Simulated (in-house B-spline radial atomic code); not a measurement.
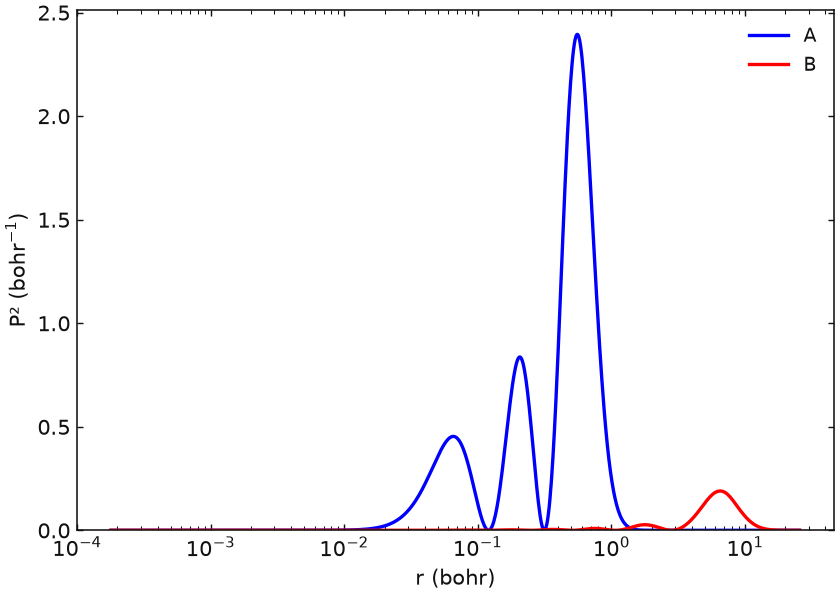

The neutral copernicium atom in the configuration [Xe] 4f14 5d9 5f14 6s2 6p6 6d10 7s2 8s1 (high spin). Level of theory: scalar-relativistic (spin-free one-electron X2C) PBE0, spin-polarised, spherical density, exact exchange averaged over the configuration, Fermi nucleus, basis-set limit. Computed with an in-house B-spline radial code. Radial functions and radii carry no picture-change correction.

The plot shows the radial probability densities P² of 8s up and 5d up.

Which curve belongs to which orbital?

A is 5d up; B is 8s up. 5d up: outer maximum at 0.554 bohr, ⟨r⟩ = 0.590 bohr, 2 nodes, eigenvalue −296.4 eV; 8s up: outer maximum at 6.51 bohr, ⟨r⟩ = 7.31 bohr, 7 nodes, eigenvalue −2.15 eV.

Run time: the run behind this took 0.91 s of wall time on one thread (processor not recorded).
